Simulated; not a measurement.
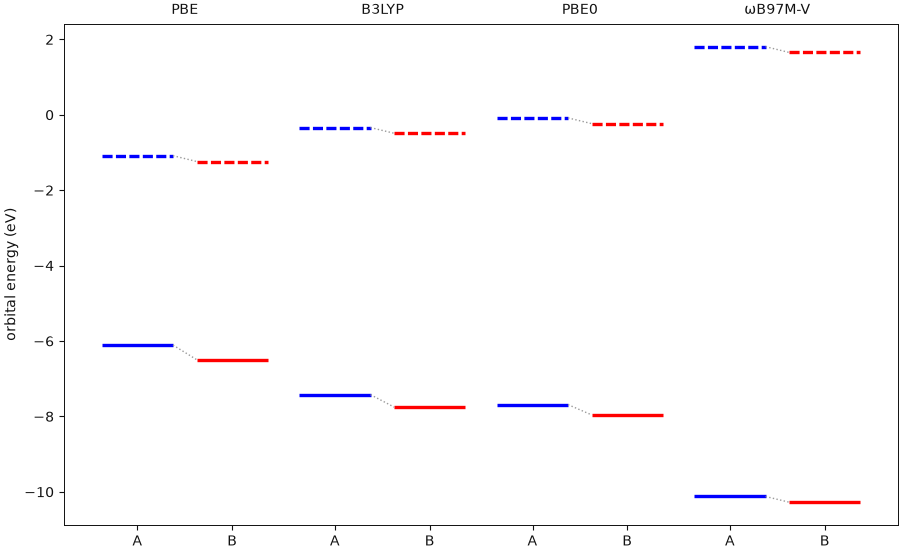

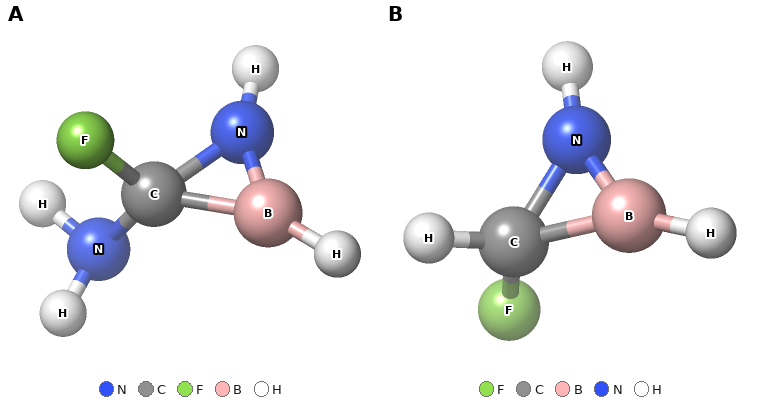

One change: A, CH₄BFN₂ (SMILES N[C@@]1(F)BN1), becomes B, CH₃BFN (SMILES F[C@H]1BN1). NH₂ on C is replaced by H. HOMO (solid) and LUMO (dashed) computed in def2-TZVPP at PBE0-D4/def2-TZVP geometries, both minima by their frequencies, gas phase. Empty levels above zero depend strongly on the basis.

Q: What does the change do to HOMO and LUMO?

A: PBE: the HOMO falls by 0.39 eV, the LUMO falls by 0.15 eV, and the separation goes from 5.02 to 5.26 eV. B3LYP: the HOMO falls by 0.33 eV, the LUMO falls by 0.15 eV, and the separation goes from 7.08 to 7.26 eV. PBE0: the HOMO falls by 0.27 eV, the LUMO falls by 0.15 eV, and the separation goes from 7.60 to 7.73 eV. ωB97M-V: the HOMO falls by 0.15 eV, the LUMO falls by 0.15 eV, and the separation goes from 11.93 to 11.93 eV.

Q: Do the functionals agree on the effect?

A: They agree on the direction for both levels; the HOMO shift lies between −0.39 and −0.15 eV and the LUMO shift between −0.15 and −0.15 eV, while the separations themselves differ by up to 6.9 eV between functionals.
